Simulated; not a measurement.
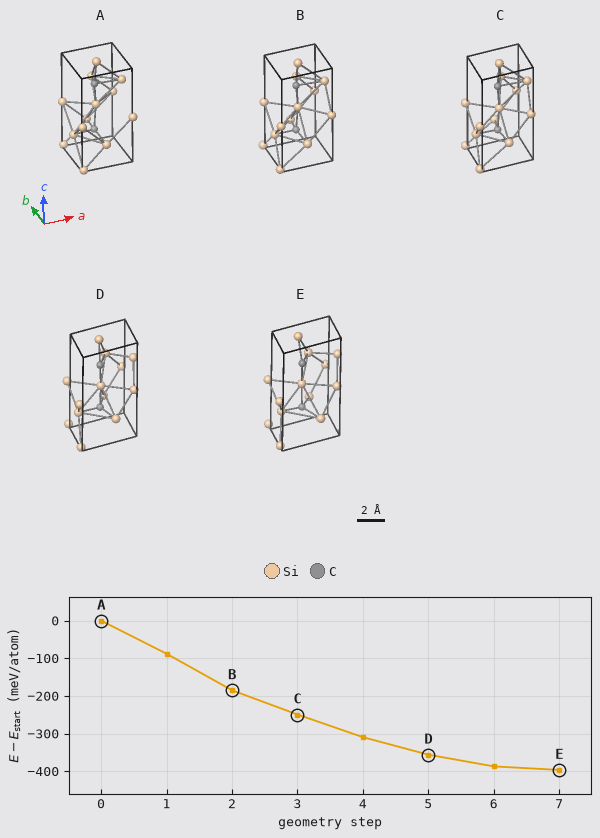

Frames of a relaxation of a crystal of Si₄C (a generated structure, set up in P1) (coarse preliminary run), marked on the history of the run. A ball-and-stick model of the cell of the calculation, seen from a free direction.

Computed with DFT PBE, scalar-relativistic, plane waves, PAW. Set-up: plane-wave cutoff 420 eV; k-point mesh 6 × 6 × 4; occupations gaussian; smearing width 0.2 eV; no spin polarisation; cell and atoms relaxed; force threshold 0.025 eV/Å; at most 60 steps.

Question: What happens along the run?

Answer: The run was cut off at its time limit before the relaxation converged, so the last structure is only a point on the way. After 7 geometry steps the energy has fallen by 396 meV per atom. The largest force component goes from 4.1 to 1.5 eV/Å. Pressure: 5.94 GPa at the start and 1.13 GPa at the end. A Si atom moves most relative to the cell: 0.94 Å roughly along +a. Largest moves by element: Si 0.94 Å, C 0.60 Å. The drawn cell changes as follows: a 4.074 → 4.805 Å (+17.9 %), b 4.087 → 3.400 Å (−16.8 %), c 8.126 → 8.544 Å (+5.1 %), α 89.1° → 90.5°, β 89.4° → 87.8°, γ 91.0° → 79.1°; the volume changes by +1.2 %. Some distances before and after: Si–Si 2.723 → 3.999 Å, Si–Si 2.625 → 3.691 Å, Si–Si 3.007 → 3.924 Å, Si–Si 2.739 → 3.572 Å. New near contacts form: C–Si (2.44 → 1.82 Å). Bond angles that change, for instance: C–Si–C 174.0° → 116.8°, Si–C–Si 174.0° → 116.8°, Si–C–Si 104.0° → 138.9°. The space group stays P1 (No. 1). Cost: 7.5 min on 1 thread of AMD EPYC (Zen 3) (shared host), peak memory 0.54 GiB. From step 0 to 2: a Si atom moves most (0.30 Å), volume −2.2 %, energy −185 meV per atom. From step 2 to 3: a Si atom moves most (0.17 Å), volume −0.4 %, energy −64.4 meV per atom. From step 3 to 5: a Si atom moves most (0.36 Å), volume +2.3 %, energy −107 meV per atom. From step 5 to 7: a Si atom moves most (0.26 Å), volume +1.6 %, energy −40.5 meV per atom.
